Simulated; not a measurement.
# Bands by layer and vacuum level of TiN(100) with 1 of 4 top-layer N replaced by C, part 2 of 3

How far below the vacuum do the levels of TiN(100) with 1 of 4 top-layer N replaced by C lie, and where along the normal do they sit?

DFT, PBE, plane-wave PAW, default files, scalar-relativistic.

So far: Set-up; Relaxing the atoms.

## (2) Relaxing the atoms (continued)

Relaxation path:

```
step  energy less that of the first step (eV)  largest force component (eV/Å)
   1                                   0.0000                          1.6715
   2                                  -0.4667                          0.4765
   3                                  -0.5122                          0.2495
   4                                  -0.5189                          0.1835
   5                                  -0.5219                          0.0222
   6                                  -0.5219                          0.0222
```

The run keeps the 8 symmetry operations that it works with, so distortions that break them were not tested.

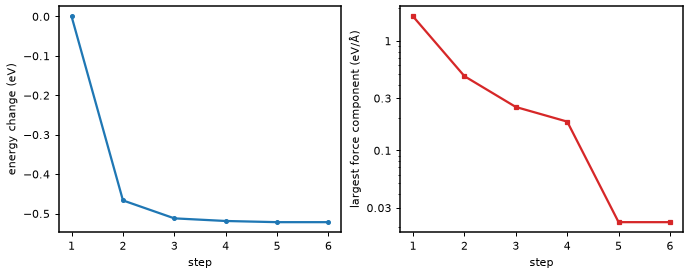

Energy and largest force along the relaxation.

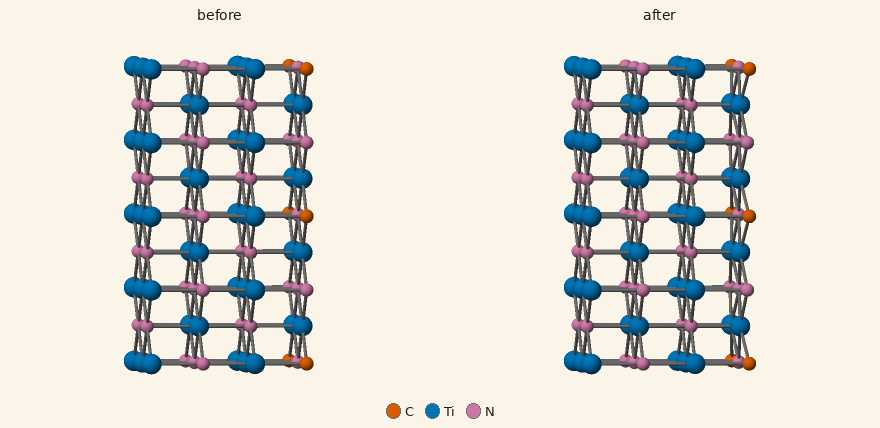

Before and after, at one scale.

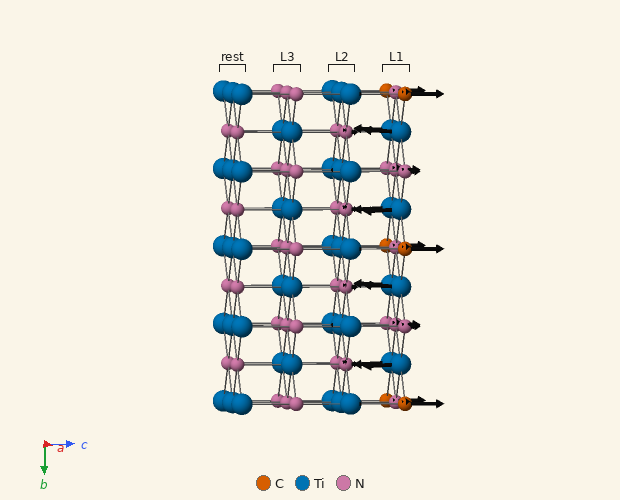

Displacements in the relaxation, exaggerated; the longest in the cell stands for 0.11 Å. 1×2×1 cells are drawn. Some periodic images of atoms are drawn too.

The atoms that moved most (Å):

```
atom      dx      dy      dz  length
  C1   0.000   0.000   0.108   0.108
 Ti2  -0.005  -0.005  -0.094   0.094
 Ti4  -0.005   0.005  -0.094   0.094
 Ti6   0.005  -0.005  -0.094   0.094
 Ti8   0.005   0.005  -0.094   0.094
  N7   0.000   0.000   0.062   0.062
  N3   0.000   0.000   0.032   0.032
  N5   0.000   0.000   0.032   0.032
```

The relaxed structure:

```xyz
32
Lattice="5.9991 0.0000 0.0000 0.0000 5.9991 0.0000 0.0000 0.0000 20.3630" Properties=species:S:1:pos:R:3
C     0.0000    0.0000   13.4711
Ti    1.4948    1.4948   13.2689
N     0.0000    2.9995   13.3946
Ti    1.4948    4.5043   13.2689
N     2.9995    0.0000   13.3946
Ti    4.5043    1.4948   13.2689
N     2.9995    2.9995   13.4249
Ti    4.5043    4.5043   13.2689
Ti    0.0000    0.0000   11.2495
N     1.5003    1.5003   11.2618
Ti    0.0000    2.9995   11.2368
N     1.5003    4.4988   11.2618
Ti    2.9995    0.0000   11.2368
N     4.4988    1.5003   11.2618
Ti    2.9995    2.9995   11.2354
N     4.4988    4.4988   11.2618
N     0.0000    0.0000    9.1210
Ti    1.4998    1.4998    9.1210
N     0.0000    2.9995    9.1210
Ti    1.4998    4.4993    9.1210
N     2.9995    0.0000    9.1210
Ti    4.4993    1.4998    9.1210
N     2.9995    2.9995    9.1210
Ti    4.4993    4.4993    9.1210
Ti    0.0000    0.0000    7.0000
N     1.4998    1.4998    7.0000
Ti    0.0000    2.9995    7.0000
N     1.4998    4.4993    7.0000
Ti    2.9995    0.0000    7.0000
N     4.4993    1.4998    7.0000
Ti    2.9995    2.9995    7.0000
N     4.4993    4.4993    7.0000
```

This step gave:

- free energy: -46052.4059 eV
- energy at zero smearing: -46052.3209 eV
- smearing term TS: 0.1700 eV
- Fermi energy: 5.523 eV
- symmetry operations: 8
- work function, upper face: 3.075 eV
- work function, lower face: 2.419 eV

The relaxation ends 16 meV an atom lower, with a largest force component of 0.022 eV/Å on the free atoms. The starting moments have collapsed: the run ends non-magnetic.

## (3) Layer-resolved bands, DOS and potential

This is the main run. States are solved along the surface zone's path and weighed by where they lie along the normal, since photoemission sees the top layers. The cell holds 4 small cells, so the bands are unfolded.

Contents of input.yaml:

```yaml
crystal:
  lattice:
    - [5.9990939316, 0.0, 0.0]
    - [0.0, 5.9990939316, 0.0]
    - [0.0, 0.0, 20.363]
  atoms:
    - { symbol: C, position: [0.0, 0.0, 0.6615459654] }
    - { symbol: Ti, position: [0.2491629052, 0.2491629052, 0.651617965], spin: -0.6 }
    - { symbol: "N", position: [0.0, 0.5, 0.6577914962] }
    - { symbol: Ti, position: [0.2491629052, 0.7508370948, 0.651617965], spin: -0.6 }
    - { symbol: "N", position: [0.5, 0.0, 0.6577914962] }
    - { symbol: Ti, position: [0.7508370948, 0.2491629052, 0.651617965], spin: -0.6 }
    - { symbol: "N", position: [0.5, 0.5, 0.6592810604] }
    - { symbol: Ti, position: [0.7508370948, 0.7508370948, 0.651617965], spin: -0.6 }
    - { symbol: Ti, position: [0.0, 0.0, 0.5524490509], spin: 0.6 }
    - { symbol: "N", position: [0.2500936493, 0.2500936493, 0.5530516428] }
    - { symbol: Ti, position: [0.0, 0.5, 0.5518258781], spin: 0.6 }
    - { symbol: "N", position: [0.2500936493, 0.7499063507, 0.5530516428] }
    - { symbol: Ti, position: [0.5, 0.0, 0.5518258781], spin: 0.6 }
    - { symbol: "N", position: [0.7499063507, 0.2500936493, 0.5530516428] }
    - { symbol: Ti, position: [0.5, 0.5, 0.5517532839], spin: 0.6 }
    - { symbol: "N", position: [0.7499063507, 0.7499063507, 0.5530516428] }
    - { symbol: "N", position: [0.0, 0.0, 0.447920248] }
    - { symbol: Ti, position: [0.25, 0.25, 0.447920248], spin: -0.6 }
    - { symbol: "N", position: [0.0, 0.5, 0.447920248] }
    - { symbol: Ti, position: [0.25, 0.75, 0.447920248], spin: -0.6 }
    - { symbol: "N", position: [0.5, 0.0, 0.447920248] }
    - { symbol: Ti, position: [0.75, 0.25, 0.447920248], spin: -0.6 }
    - { symbol: "N", position: [0.5, 0.5, 0.447920248] }
    - { symbol: Ti, position: [0.75, 0.75, 0.447920248], spin: -0.6 }
    - { symbol: Ti, position: [0.0, 0.0, 0.343760743], spin: 0.6 }
    - { symbol: "N", position: [0.25, 0.25, 0.343760743] }
    - { symbol: Ti, position: [0.0, 0.5, 0.343760743], spin: 0.6 }
    - { symbol: "N", position: [0.25, 0.75, 0.343760743] }
    - { symbol: Ti, position: [0.5, 0.0, 0.343760743], spin: 0.6 }
    - { symbol: "N", position: [0.75, 0.25, 0.343760743] }
    - { symbol: Ti, position: [0.5, 0.5, 0.343760743], spin: 0.6 }
    - { symbol: "N", position: [0.75, 0.75, 0.343760743] }
magnetization:
  spin_polarized: true
kpoints:
  mp_grid: { grid: [6, 6, 1] }
scf:
  occupations: { method: fermi_dirac, width: 0.05 }
  n_extra_bands: 23
hamiltonian:
  xc: pbe
  pseudopotentials: { kind: paw }
output:
  forces: true
  write_potential: true
  volumetric_format: []
  dos:
    projected:
      site_lists:
        layer_1: [0, 1, 2, 3, 4, 5, 6, 7]
        layer_2: [8, 9, 10, 11, 12, 13, 14, 15]
        layer_3: [16, 17, 18, 19, 20, 21, 22, 23]
        other_layers: [24, 25, 26, 27, 28, 29, 30, 31]
    de: 0.05
    e_range: [-30, 12]
    method: { smearing: { sigma: 0.15, scheme: gaussian } }
  eigenstates:
    kpoints:
      - [0.0, 0.0, 0.0]
      - [-0.07142857, -0.07142857, 0.0]
      - [-0.14285714, -0.14285714, 0.0]
      - [-0.21428571, -0.21428571, 0.0]
      - [-0.28571429, -0.28571429, 0.0]
      - [-0.35714286, -0.35714286, 0.0]
      # [... 24 more points ...]
      - [0.0, -0.2, 0.0]
      - [0.0, -0.1, 0.0]
    e_range: [-8.0, 4.0]
    unfold:
      supercell_matrix: [[2, 0, 0], [0, 2, 0], [0, 0, 1]]
      layers:
        axis: 3
        edges: [0.147326, 0.421792, 0.580585, 0.580685, 0.857978]
efield:
  axis: 3
  dipole_correction: true
```

Command:

```bash
$ dft run input.yaml --threads 4 --pin off --max-ram 8192MiB --backend cpu --events-out ev --progress --plain --runs-dir out
```

Numbers of over 12 decimals in the logs are rounded to 6 here.

The program printed:

```text
[...]
Crystal: 32 atoms, lattice volume = 732.847 Å³
Basis set: ecut = 420 eV, 14329 PW (Γ), exchange–correlation on 90×90×288 points (8 copies of the dense FFT grid, shifted against one another)
Bands: 159, of which v1, the nominal top of the filled ones, is band 136 counted from 1 (135 counted from 0)
Symmetry: 8 space group operations
k-points: 10 of 36
[...]
Starting moments: Σ|m| = 9.6 μB on 16 of 32 sites
[...]
SCF iter   1: F=—  HF=-46104.461007 eV  |F-HF|=—  |Δ(HF+E_count)|=         —  Δρ=6.92e-2 (↑6.92e-2 ↓6.89e-2)  dr2=1.94e2  dr2_m=2.05e0  M=0.111 μB ∫|m|=1.563 μB  β_m=0.30  ethr=3.10e-3  p=-0.000 e·Å  D=-2.30e-7 V/Å  ΔV_dip=0.00 eV  dr2_dipole=3.11e0  V_vac-E_F(+/−)=8.10/8.10 eV  ⟨swp⟩=7.3  Hψ=14389  notcnv=0  defer=6
[...]
SCF iter  15: F=-46052.405893 eV  HF=-46052.405893 eV  |F-HF|=9.09e-10  |Δ(HF+E_count)|=  2.11e-10  Δρ=1.49e-7 (↑1.49e-7 ↓1.00e-7)  dr2=3.81e-10  dr2_m=5.28e-11  M=0.000 μB ∫|m|=0.000 μB  ethr=1.00e-12  p=-0.130 e·Å  D=-3.22e-2 V/Å  ΔV_dip=0.66 eV  dr2_dipole=9.11e-11  V_vac-E_F(+/−)=3.08/2.42 eV  ⟨swp⟩=26.6  Hψ=26274  notcnv=0
[...]
SCF 1 converged in 15 iterations: F = -46052.405893 eV  dr2 = 3.81e-10
[...]
NSCF: frozen V_eff on 32 k-points
efield: sawtooth ramp at fractional position 0.9527 (kept from the solve that this one continues, or follows in the run), width 0.1000; the density the first Hamiltonian is built on has a dipole p = -0.130 e·Å; the dipole correction subtracts the counter field D = -3.22e-2 V/Å, which shifts the + side's vacuum level by +0.66 eV against the − side's; the planar-averaged density in the ramp window peaks in size at 2.3e-5 e/Å³
SCF converged after 15 iterations
Magnetization: 0.0000 μB (135.5000 up, 135.5000 down)
Absolute magnetization: 0.0001 μB (∫|ρ↑−ρ↓|, with the PAW one-centre terms)
[...]
Per-site moments (μB) at R_I (Å): [(-4.0120711294423346e-7, 0.875962), (9.240858577933736e-7, 0.827938), (-2.741629272080327e-7, 0.876453), (9.240858577754978e-7, 0.827938), (-2.741629272601175e-7, 0.876453), (9.240858577617663e-7, 0.827938), (-2.6536408102300417e-7, 0.880199), (9.240858577821707e-7, 0.827938), (1.1675031524783477e-6, 0.875255), (-7.455647841188814e-9, 0.827938), (1.7329863380331628e-6, 0.872780), (- [...]
Free energy (F): -46052.405893 eV
[...]
Internal energy: -46052.235850 eV  (E = F + TS)
E sigma→0 (E₀):  -46052.320872 eV
Entropy (-TS):   -0.170044 eV (-5.314 meV/atom)
Fermi energy:    5.521542 eV
Dipole field:    D = -0.032188 V/Å  (p = -0.130360 e·Å, saw-weighted, corrected)
Work function:   Φ+ = 3.0758 eV   Φ− = 2.4200 eV
[...]
--- Forces (eV/Å), atoms counted from 1 ---
  atom   1  C      0.00000000     0.00000000     0.00213224
  atom   2  Ti     0.01518685     0.01518685     0.00146524
  atom   3  N      0.00000000     0.00000000     0.00282424
  atom   4  Ti     0.01518685    -0.01518685     0.00146524
  atom   5  N      0.00000000    -0.00000000     0.00282424
  atom   6  Ti    -0.01518685     0.01518685     0.00146524
  atom   7  N      0.00000000     0.00000000     0.00751660
  atom   8  Ti    -0.01518685    -0.01518685     0.00146524
  atom   9  Ti    -0.00000000    -0.00000000    -0.01642596
  atom  10  N      0.00526626     0.00526626    -0.01013769
  atom  11  Ti    -0.00000000    -0.00000000    -0.02217454
  atom  12  N      0.00526626    -0.00526626    -0.01013769
  atom  13  Ti    -0.00000000     0.00000000    -0.02217454
  atom  14  N     -0.00526626     0.00526626    -0.01013769
  atom  15  Ti     0.00000000     0.00000000     0.00656047
  atom  16  N     -0.00526626    -0.00526626    -0.01013769
  atom  17  N     -0.00000000    -0.00000000    -0.87409029
  atom  18  Ti     0.01792521     0.01792521     0.18137933
  atom  19  N     -0.00000000    -0.00000000    -0.89768835
  atom  20  Ti     0.01792521    -0.01792521     0.18137933
  atom  21  N     -0.00000000     0.00000000    -0.89768835
  atom  22  Ti    -0.01792521     0.01792521     0.18137933
  atom  23  N     -0.00000000    -0.00000000    -0.82834642
  atom  24  Ti    -0.01792521    -0.01792521     0.18137933
  atom  25  Ti     0.00000000     0.00000000     1.91068294
  atom  26  N     -0.01221471    -0.01221471    -1.23573772
  atom  27  Ti     0.00000000     0.00000000     1.95909024
  atom  28  N     -0.01221471     0.01221471    -1.23573772
  atom  29  Ti     0.00000000    -0.00000000     1.95909024
  atom  30  N      0.01221471    -0.01221471    -1.23573772
  atom  31  Ti     0.00000000    -0.00000000     1.96003636
  atom  32  N      0.01221471     0.01221471    -1.23573772
  max |Σ_I F_I| component: 4.57e-5 eV/Å
--- Band table (eV; the first three rows and the last of 20) ---
  k-point 0 ↑: bands = [... 132 lower, 4.2106, 4.8322, 5.2123, 5.2123, 5.4925, 5.5104, 5.5104, 6.2595, ... 19 higher]
  k-point 1 ↑: bands = [... 132 lower, 4.6744, 5.1897, 5.2955, 5.2973, 5.4927, 5.4938, 5.5939, 6.0252, ... 19 higher]
  k-point 2 ↑: bands = [... 132 lower, 5.2663, 5.4119, 5.4415, 5.5594, 5.5614, 5.5616, 5.5779, 5.6474, ... 19 higher]
  k-point 9 ↓: bands = [... 132 lower, 5.7190, 5.7190, 5.7216, 5.7228, 6.1461, 6.1461, 6.1620, 6.1792, ... 19 higher]
```

Run time: 12 min. Hardware: 4 threads of Intel Xeon at 2.80GHz (Skylake/Cascade Lake), shared host; peak memory 5.3 GiB.

Numbers from this step:

```yaml
fermi_energy: 5.522 eV
zero_of_energy: Fermi level
share_of_occupied_states_in_no_projected_shell: 0.0069 of the occupied states in the window
dos_at_the_fermi_level: 20.30 states/eV/cell
work_function_upper_face: 3.076 eV
```

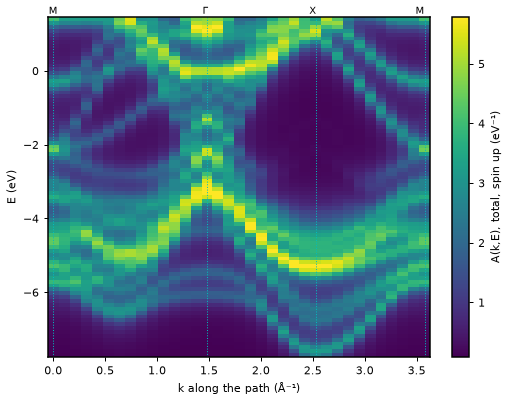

A(k,E), total, spin up over k along the path and E. Zero: Fermi level.

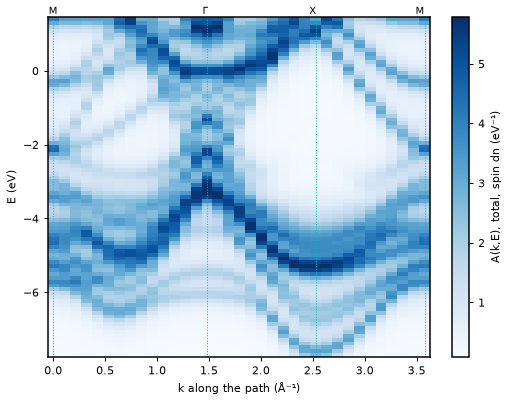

A(k,E), total, spin dn over k along the path and E. Zero: Fermi level.

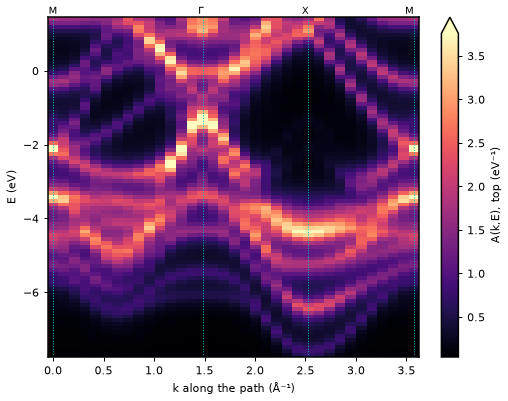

A(k,E), top over k along the path and E. Zero: Fermi level.

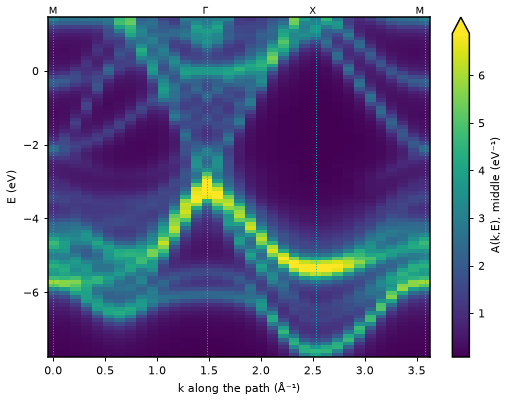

A(k,E), middle over k along the path and E. Zero: Fermi level.

Peaks of A(k,E) at the labelled points: for each region the eleven nearest the zero at most, each over 6 % of that point's highest, and the highest may be left out; weight and spread sum the levels within three half widths or 0.3 eV, so near peaks share levels. Peaks of the spectral function, the first 40 of 69 rows:

```
point  weight on  E (eV)  A (1/eV)  weight near the peak  rms spread of levels (eV)
    M      total   -5.72     7.819                  7.97                      0.235
    M      total   -5.28     8.372                  9.97                      0.365
    M      total   -4.62     8.845                 8.211                      0.228
    M      total   -3.42     7.213                 5.895                      0.221
    M      total   -3.04     5.332                 5.719                        0.2
    M      total   -2.12     9.451                 5.609                      0.014
    M      total    -0.3     6.657                 3.991                      0.018
    M        top   -5.26     1.395                 1.444                      0.357
    M        top   -4.48      2.19                 1.873                      0.206
    M        top   -3.42     3.758                 2.477                      0.138
    M        top    -2.1     4.161                 2.518                       0.01
    M        top   -1.36     0.778                 0.252                          0
    M        top   -0.32     1.759                 1.039                      0.018
    M        top     1.4     1.743                 1.126                      0.067
    M     middle   -5.74     5.933                 5.224                      0.227
    M     middle   -5.28     4.397                 6.512                       0.38
    M     middle   -4.68     4.675                 4.178                      0.288
    M     middle   -3.42     1.572                  1.02                      0.211
    M     middle   -2.12      2.57                 1.528                      0.016
    M     middle    -0.3     2.159                 1.297                       0.02
    M     middle    1.42      3.03                 2.095                      0.081
    Γ      total   -6.06     3.686                 2.008                      0.024
    Γ      total   -5.46     3.784                 1.989                      0.024
    Γ      total   -4.32     3.672                 2.286                      0.214
    Γ      total    -3.3     12.46                 12.48                      0.247
    Γ      total   -3.06     11.51                 11.93                      0.207
    Γ      total    -2.2     11.16                 6.176                      0.036
    Γ      total   -1.32     10.21                 5.554                      0.008
    Γ      total    -0.7     5.318                 2.022                       0.04
    Γ      total   -0.02     10.77                 5.994                       0.02
    Γ      total     1.1     12.32                 11.98                      0.233
    Γ        top   -6.06     0.537                 0.268                      0.063
    Γ        top   -5.46     0.803                 0.423                      0.034
    Γ        top   -4.32     1.586                 0.986                      0.133
    Γ        top   -3.36     2.536                 1.994                      0.235
    Γ        top   -2.16     1.922                 0.917                      0.038
    Γ        top   -1.32     6.239                 3.739                      0.006
    Γ        top   -0.72     1.855                 1.305                      0.315
    Γ        top   -0.02     2.604                 1.402                      0.026
    Γ        top    1.12     3.242                 3.072                      0.201
```

The DOS has structure finer than the step of the table below, so its rows give means over 1 eV, whole bins alone (the curve runs from -18.7 to 1.12 eV). Peaks (eV: height): total -15.3: 22.1, -6.2: 20.0, -5.2: 37.5, -4.3: 34.2; N 2p -5.2: 24.1, -4.3: 22.3; Ti 3d -15.4: 3.18, -5.2: 11.7, -2.8: 4.67; Ti 4s -15.6: 2.18, -10.2: 0.980, -6.3: 1.81, 0.4: 1.09; C 2p -2.8: 3.71.

* holds the states left over by the projection beside any projected weight of its own. DOS against E, zero at the Fermi level; means over each step; 7 of 8 lines; values in states/eV/cell:

```
E (eV)    total     N 2p    Ti 3d    Ti 4s     C 2p   Ti 4p*     C 2s
   -18        0        0        0        0        0        0        0
   -17    0.597  0.00203  0.00571    0.285   1.7e-4  0.00875   3.4e-5
   -16     6.34   0.0347    0.553     1.51  0.00193    0.150   1.7e-4
   -15     17.7   0.0617     2.34     1.48  0.00459    0.365  0.00106
   -14     5.36   0.0211    0.552    0.252  0.00273    0.109   1.7e-4
   -13        0        0        0        0        0        0        0
   -12        0        0        0        0        0        0        0
   -11  0.00746   1.4e-4  0.00121  0.00115   3.5e-5   1.7e-4  0.00462
   -10     1.99   0.0358    0.314    0.289  0.00941   0.0465     1.25
    -9        0        0        0        0        0        0        0
    -8    0.625    0.338    0.172   0.0978  0.00163  0.00381  0.00257
    -7     8.47     4.94     2.17     1.08   0.0205    0.111   0.0153
    -6     17.4     11.3     3.95     1.32    0.128    0.456   0.0291
    -5     31.4     20.3     9.69    0.462    0.150    0.588   0.0273
    -4     27.3     17.8     8.08    0.299    0.432    0.490   0.0335
    -3     9.01     3.88     3.00    0.104     1.81    0.171   0.0152
    -2     3.81     1.03     2.19   0.0181    0.501   0.0593  0.00418
    -1     6.23    0.949     4.96   0.0433    0.176   0.0819  0.00103
     0     17.2     1.79     14.3    0.577    0.147    0.325  0.00389
```

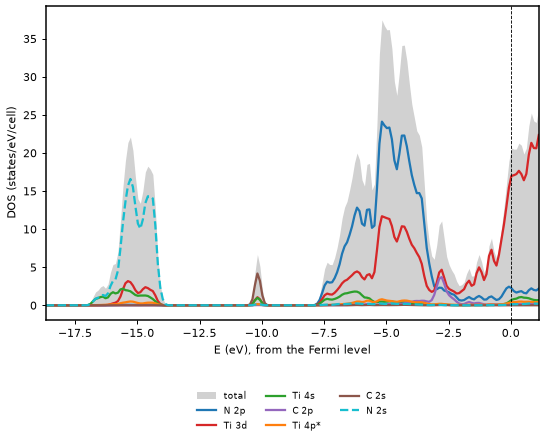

DOS against E.

Sums over each group's atoms; a table of it gives point samples, which can step over narrow peaks. The DOS of the group by E, zero at the Fermi level; 7 of 18 lines; values in states/eV:

```
E (eV)  other layers: N 2p  layer 3: N 2p  other layers: Ti 3d  layer 2: N 2p  layer 2: Ti 3d  layer 1: Ti 3d  layer 3: Ti 3d
   -18                   0              0                    0              0               0               0               0
   -16             0.00709         0.0113               0.0105         0.0102           0.113          0.0317          0.0803
   -14              2.5e-4         3.4e-4              0.00402        0.00223          0.0279          0.0583         0.00401
   -12                   0              0                    0              0               0               0               0
   -10              2.5e-4        0.00318               8.0e-4         0.0271           0.104           0.381         0.00201
    -8             0.00151        0.00471               6.5e-4         0.0107         0.00357         0.00147         0.00342
    -6                2.55           3.58                0.870           3.99            1.26           0.733            1.07
    -4                6.63           2.67                 2.30           2.43            1.75            2.74            1.40
    -2               0.264         0.0999                0.406         0.0494           0.432           0.443           0.540
     0               0.616          0.633                 5.41          0.521            3.80            3.55            3.57
```

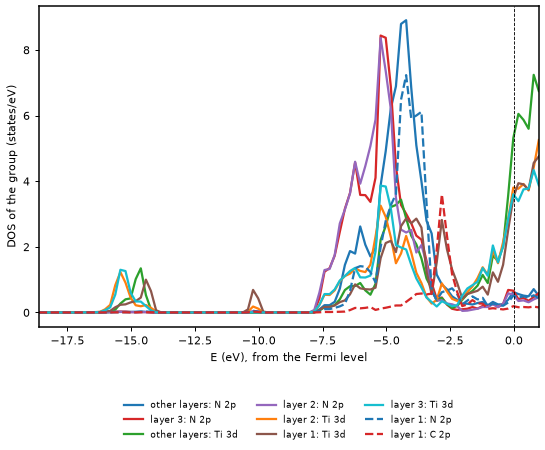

DOS of the group, plotted against E.

Simulated valence spectra by photon energy, shown to 13 eV, since a deeper line would dwarf them at some energies; the 100 % can be that line's tail at the edge; this run's widths, added to any smearing of the DOS itself: Gaussian 0.45 eV, Lorentzian 0.2 eV plus 0.03 an eV of depth. The intensity by binding energy, zero at the Fermi level; values in % of the maximum within 13 eV:

```
binding energy (eV)  21.2 eV  150 eV  1486.7 eV  8047.8 eV
                 -1     1.18    1.89       2.51       1.39
                  0     15.9    35.1       37.7       13.5
                  1     15.9    28.7       30.5       7.68
                  2     17.9    23.8       20.3       6.04
                  3     44.7    48.5       38.9       15.9
                  4     96.5    97.5       86.1       36.6
                  5     87.7    81.4       99.5       53.1
                  6     49.6    42.5       79.1       90.8
                  7     21.1    18.7       48.2       68.5
                  8     4.25    4.49       12.8       15.8
                  9     1.69    3.09       11.6       10.9
                 10     4.80    18.3       72.7       59.6
                 11     1.19    4.34       20.9       18.7
                 12        -    2.89       19.7       19.0
```

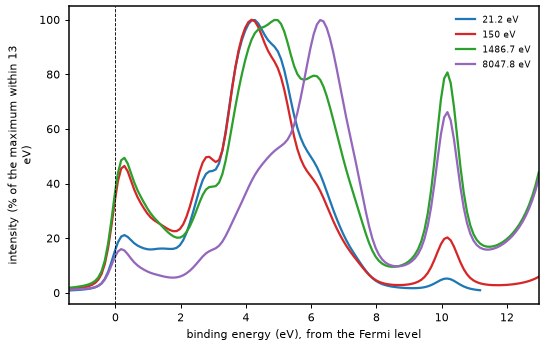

Intensity, plotted against binding energy.

(Part 2 of 3 ends here.)

[Logs are printed without paths, hosts, clocks, repeated set-up lines and the standing remarks that a program may print on its own settings, such as how far it seeks lower states.]

[Hosts, paths, dates, database ids (printed as entryN), source tags and the programs' standing remarks are cut or masked in the printed files.]

[Maps of the electrostatic potential energy from the program leave out the sawtooth potential of an applied field or a dipole correction, so their vacuum need not be flat; work functions include it.]
